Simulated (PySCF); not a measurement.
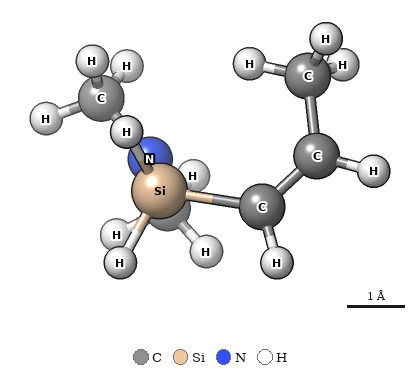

The structure (ball-and-stick view, seen at an oblique angle).

## NMR shielding calculation of C5H13NSi

- system: C5H13NSi
- method: GIAO PBE0/pcSseg-1 NMR shielding, non-relativistic, gas phase (PySCF 2.14.0)

The geometry comes from this level: GFN2-xTB, NEB image 2 of 0 to 8. It belongs to a series of runs on one base structure; here: NEB image 2 of 0 to 8. Figures and captions count atoms from 1; the log counts them from 0 in places.

The program's output
```
coarse grid: 16176 points
cycle   1  E = -542.0142171501  dE =  5.624e-01  |g| = 4.640e-01  |ddm| = 3.840e+00
cycle   2  E = -541.9917397492  dE =  2.248e-02  |g| = 5.628e-01  |ddm| = 1.033e+00
cycle   3  E = -542.0694358200  dE = -7.770e-02  |g| = 7.700e-02  |ddm| = 6.411e-01
cycle   4  E = -542.0704837674  dE = -1.048e-03  |g| = 3.145e-02  |ddm| = 8.463e-02
cycle   5  E = -542.0707063484  dE = -2.226e-04  |g| = 5.710e-03  |ddm| = 2.971e-02
cycle   6  E = -542.0707122458  dE = -5.897e-06  |g| = 3.159e-03  |ddm| = 7.300e-03
final grid: 148800 points
cycle   7  E = -542.1105875845  dE = -2.549e-05  |g| = 1.089e-02  |ddm| = 3.189e-02
cycle   8  E = -542.1105557165  dE =  3.187e-05  |g| = 1.568e-02  |ddm| = 2.284e-02
cycle   9  E = -542.1106168663  dE = -6.115e-05  |g| = 2.043e-03  |ddm| = 1.404e-02
cycle  10  E = -542.1106179148  dE = -1.049e-06  |g| = 2.433e-04  |ddm| = 1.793e-03
cycle  11  E = -542.1106179263  dE = -1.149e-08  |g| = 1.223e-04  |ddm| = 3.400e-04
cycle  12  E = -542.1106179293  dE = -3.029e-09  |g| = 2.777e-05  |ddm| = 1.113e-04
cycle  13  E = -542.1106179295  dE = -1.747e-10  |g| = 5.492e-06  |ddm| = 3.395e-05
```

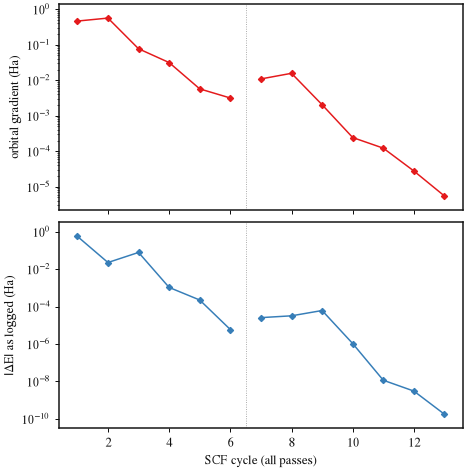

Convergence of the self-consistent field: orbital gradient and size of the energy change against the SCF cycle. The dotted line marks the change from a coarse to the final integration grid. The first 6 cycles use a coarse grid, the final grid takes over at cycle 7, and the field converges after 13 cycles in all.

```
converged SCF energy = -542.1106179295

GIAO shielding tensors (ppm)
atom      isotropic    diamagn.    paramagn.     s11        s22        s33       span
  0 C      163.206     251.546     -88.340    148.639    160.592    180.386     31.748
  1 C       27.892     255.074    -227.182   -100.019     25.074    158.620    258.638
  2 C       57.085     262.227    -205.142    -50.710     58.552    163.412    214.122
  3 Si     388.067     882.644    -494.577    352.261    362.924    449.017     96.757
  4 N      252.289     328.199     -75.911    221.790    262.491    272.586     50.796
  5 C      143.349     244.118    -100.769    121.074    124.004    184.969     63.895
  6 C      146.780     245.025     -98.244    121.510    133.971    184.860     63.349
  7 H       29.403      34.682      -5.280     24.697     29.222     34.289      9.593
  8 H       29.812      31.210      -1.397     26.996     27.427     35.014      8.018
  9 H       29.902      29.094       0.808     26.482     27.290     35.935      9.453
 10 H       24.718      29.864      -5.146     22.894     23.850     27.410      4.516
 11 H       25.973      31.345      -5.373     24.428     25.875     27.615      3.187
 12 H       26.828      30.452      -3.625     22.882     25.030     32.571      9.689
 13 H       26.830      31.480      -4.649     24.227     25.584     30.679      6.453
 14 H       29.173      30.265      -1.092     24.809     26.997     35.714     10.905
 15 H       29.065      28.563       0.502     24.448     26.691     36.055     11.607
 16 H       28.702      30.625      -1.923     24.371     27.337     34.396     10.025
 17 H       29.369      30.805      -1.436     24.884     27.198     36.026     11.142
 18 H       28.976      31.439      -2.463     24.105     28.087     34.735     10.629
 19 H       29.279      28.998       0.281     24.727     26.826     36.283     11.556
```

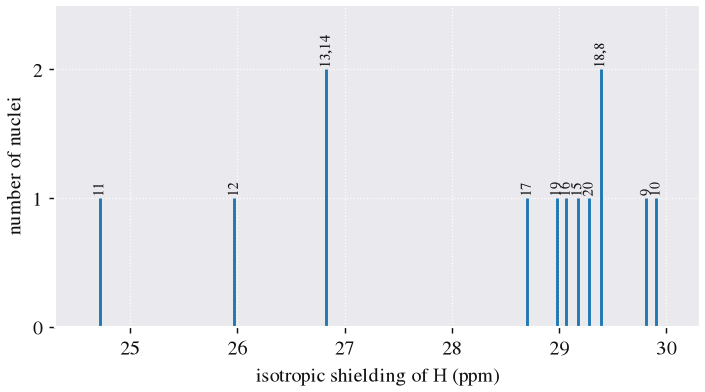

Isotropic shieldings of the hydrogen nuclei in this fixed geometry, labelled by atom number; shielding grows to the right, so chemical shift grows to the left. The least shielded is H11 (24.7 ppm), the most shielded H10 (29.9 ppm).

This output came from the following input.

Input file
```
{"job": {"kind": "nmr", "xc": "PBE0", "basis": "pcSseg-1", "pop": false}, "charge": 0, "multiplicity": 1}
C      2.287000     0.853900    -0.054600
C      2.235900    -0.457400    -0.761600
C      1.293600    -1.379600    -0.608300
Si    -0.178400    -1.301700     0.567000
N     -1.142000     0.083500     0.206900
C     -1.677600     0.960500     1.214300
C     -1.876600     0.158400    -1.029800
H      1.454600     0.958700     0.634000
H      2.253000     1.668900    -0.778100
H      3.223600     0.944000     0.496300
H      3.059400    -0.625500    -1.450100
H      1.395400    -2.292200    -1.183900
H     -0.911600    -2.574000     0.425100
H      0.242500    -1.134500     1.961400
H     -1.684100     1.990200     0.841400
H     -2.706200     0.693700     1.488500
H     -1.060600     0.917800     2.107800
H     -1.879900     1.186200    -1.406900
H     -1.413100    -0.483800    -1.774300
H     -2.920300    -0.156500    -0.898400
```

The first line tells a small driver script what to run in PySCF; the rest is the geometry in Å.

Command:
```bash
OMP_NUM_THREADS=1 python <driver script> task.json out
```

Summary

```csv
quantity,value
outcome,converged
total energy,−542.110618 hartree
HOMO,−6.10 eV
LUMO,−0.27 eV
dipole moment,1.01 D
"isotropic shielding, C",27.9 to 163.2 ppm
"isotropic shielding, Si",388.1 ppm
"isotropic shielding, N",252.3 ppm
"isotropic shielding, H",24.7 to 29.9 ppm
hardware,"1 CPU thread, shared host"
wall time,51 s
peak memory,0.87 GiB
```

Hardware: one thread of AMD EPYC. The machine was shared with other jobs.
